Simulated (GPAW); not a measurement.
# Eigenchannels: H₂ in line between two Sc chains

The transmission of H₂ in line between two Sc chains is taken apart here into eigenchannels, independent ways through the junction (PBE in GPAW, DZP basis). They are numbered by size at each energy, so that one number can stand for different waves at different energies. At some energies further channels pass something, which are left out here. The atoms stand where they were built, without relaxation. Both spins are treated alike.

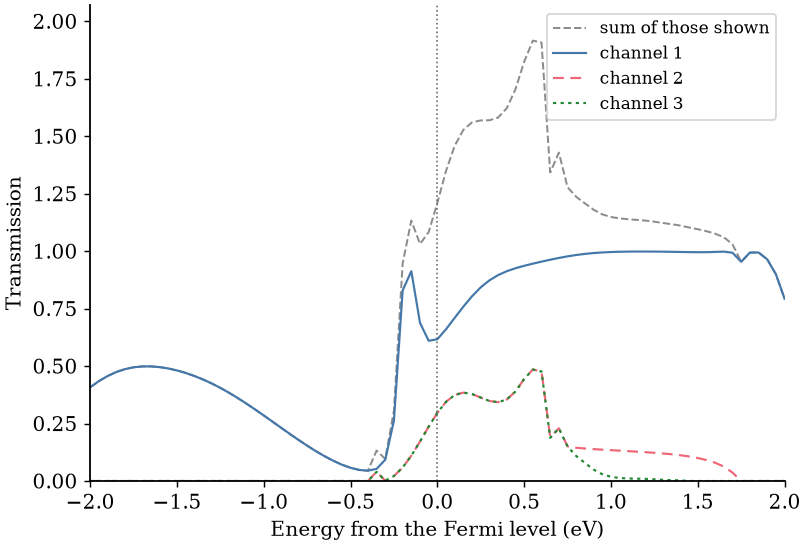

At the Fermi level channel 1, channel 2 and channel 3 pass 0.62, 0.30 and 0.30 of an electron wave for each spin. In this window channel 2 passes more than a tenth only between −0.15 and 1.50 eV. The leads are straight, evenly spaced chains, which a free chain of such atoms needn't be.

Values given without a source come from calculations.

Measured cost: 2.6 min on 1 thread of Arm Neoverse V2, shared host (GPAW, transmission, PBE, LCAO, Sc6H, 14 atoms, k-mesh 1×1×3, basis dzp, transverse mesh 1×1).
